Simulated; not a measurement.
# Calculations on SiHBrClF3

### Relaxation

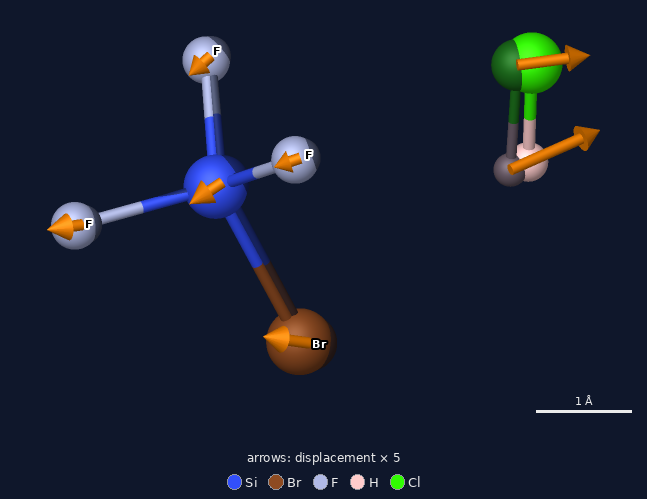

A relaxation of SiHBrClF3. The starting structure is drawn faded, the final one solid; orange arrows show the displacements, magnified 5 times. The two geometries are superimposed by the best rigid fit.

Style: ball-and-stick. Shown at a tilt.

The run was meant to prepare an end point of a later path (reaction) calculation, from a guessed geometry; whether the relaxed structure still is that end point isn't judged here.

Method: RKS B3LYP-D4/def2-SVP.

Input file:
```yaml
crystal:
  periodic: [false, false, false]
  atoms:
    - { symbol: Si, position_ang: [-0.498818, -0.459614, -0.704728] }
    - { symbol: Br, position_ang: [1.62663, -1.124452, -0.249971] }
    - { symbol: F, position_ang: [-1.02344, -1.335128, -1.933761] }
    - { symbol: F, position_ang: [-0.53573, 1.068854, -1.149652] }
    - { symbol: F, position_ang: [-1.462995, -0.72853, 0.532146] }
    - { symbol: H, position_ang: [1.508237, 0.984586, 1.604566] }
    - { symbol: Cl, position_ang: [0.386115, 1.594384, 1.9014] }
basis:
  gaussian: { orbitals: def2-SVP }
hamiltonian:
  xc: b3lyp
  dispersion: d4
relax:
  f_tol: 0.03
  max_steps: 50
```

Command:
```bash
dft run input.yaml --threads 2 --pin off --max-ram 3072MiB --backend cpu --events-out ev --progress --plain --runs-dir out
```

Question: Atoms of which element are displaced furthest, and by how much?

Answer: Hydrogen: up to 0.23 Å, against 0.16 Å for chlorine.

Question: What happened in the run?

Answer: After 7 accepted moves (8 points after the start) the energy has fallen by 0.072 eV. Largest force component: 1 eV/Å at the start, 0.022 eV/Å at the end. The line search rejected the trial step at point 2 of the run, counted from 0. H6 moves most after the best rigid fit: 0.23 Å. Largest moves by element: H 0.23 Å, Cl 0.16 Å, Br 0.12 Å, Si 0.08 Å, F 0.08 Å. Some distances before and after: Si1–Br2 2.273 → 2.190 Å, H6–Cl7 1.311 → 1.291 Å. The run took 30 s on 2 threads of Arm Neoverse V2, with other jobs on the host, peak memory 0.3 GiB.

Limits of the set-up: the start holds two separate molecules, 2.8 Å apart at their closest, whose relative position is a soft coordinate.

### Relaxation

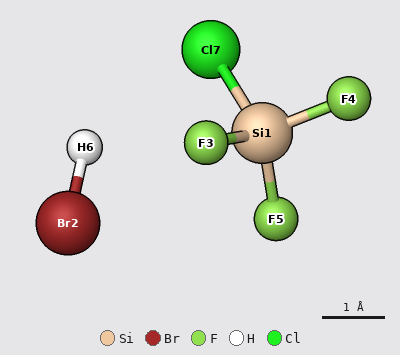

SiHBrClF$_{3}$, before the relaxation. The picture is a ball-and-stick view, seen at a tilt.

The run was meant to prepare an end point of a later path (reaction) calculation, from a guessed geometry; whether the relaxed structure still is that end point isn't judged here.

Level of theory: RKS B3LYP-D4/def2-SVP.

The input:
```yaml
crystal:
  periodic: [false, false, false]
  atoms:
    - { symbol: Si, position_ang: [-0.832154, 0.286517, -0.452002] }
    - { symbol: Br, position_ang: [1.986633, -1.609112, 0.780834] }
    - { symbol: F, position_ang: [0.012796, -0.315846, -1.658992] }
    - { symbol: F, position_ang: [-2.111564, 1.026414, -1.060984] }
    - { symbol: F, position_ang: [-1.33696, -0.869626, 0.520349] }
    - { symbol: H, position_ang: [1.987568, -0.212911, 1.257575] }
    - { symbol: Cl, position_ang: [0.293681, 1.694664, 0.61322] }
basis:
  gaussian: { orbitals: def2-SVP }
hamiltonian:
  xc: b3lyp
  dispersion: d4
relax:
  f_tol: 0.03
  max_steps: 50
output:
  orbitals: {}
```

Launched with:
```bash
dft run input.yaml --threads 2 --pin off --max-ram 3072MiB --backend cpu --events-out ev --progress --plain --runs-dir out
```

> Predict the outcome.

The largest move after the best rigid fit is that of Br2, 0.22 Å. By element the largest moves are Br 0.22 Å, H 0.18 Å, Cl 0.10 Å, Si 0.08 Å, F 0.08 Å. Some distances before and after: Si1–Cl7 2.094 → 2.031 Å, Br2–H6 1.475 → 1.428 Å. Over 5 geometry steps the energy falls by 0.085 eV. The largest force component goes from 1 to 0.028 eV/Å.

Final geometry:

```xyz
7

Si   -0.8913    0.3389   -0.4785
Br    2.1622   -1.6763    0.8917
F    -0.0462   -0.2673   -1.6847
F    -2.1833    1.0532   -1.0855
F    -1.3761   -0.8307    0.4881
H     2.1207   -0.3132    1.3164
Cl    0.2139    1.6955    0.5525
```

The end point in the same view:

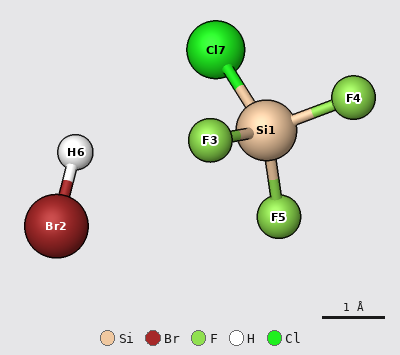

Limits of the set-up: the start holds two separate molecules, 2.6 Å apart at their closest, whose relative position is a soft coordinate.

### Path

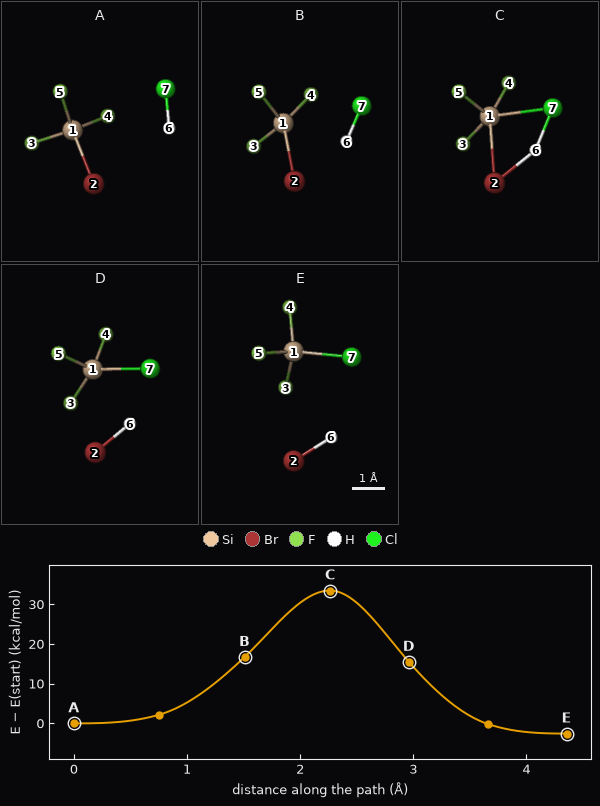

A search for the minimum-energy path of SiHBrClF3, made up at the start of SiBrF3 and HCl by the nudged elastic band. Images are numbered from 0 (start) to 6 (end). Frames A to E are images 0, 2, 3, 4, 6. The picture is a ball-and-stick view, seen at a tilt.

Method: RKS B3LYP-D4/def2-SVP. Run with 5 movable images; climbing image; force threshold 0.03 eV/Å; iteration limit 60; starting path through a guess of the saddle point.

Q: What happens along the path, and what is the barrier?

A: The highest point, image 3, lies 33.5 kcal/mol above the start and 36.1 kcal/mol above the end; the end is at −2.6 kcal/mol relative to the start. Breaking: H6–Cl7 (1.29 → 1.55 at the top → 2.87 Å), Si1–Br2 (2.19 → 2.52 at the top → 3.91 Å). Forming: Br2–H6 (3.09 → 1.71 at the top → 1.43 Å), Si1–Cl7 (3.67 → 2.33 at the top → 2.03 Å). The band converged in 23 iterations. The largest component of the band force went from 3.2 to 0.012 eV/Å. The climbing image converged on the top of the path. Its vibrational analysis gives one imaginary mode (557i cm⁻¹), as a transition state must have.

Limits of the set-up: the start holds two separate molecules, 3.1 Å apart at their closest, whose relative position is a soft coordinate.

The run took 5.4 min on 2 threads of Arm Neoverse V2 (shared host), peak memory 0.3 GiB.
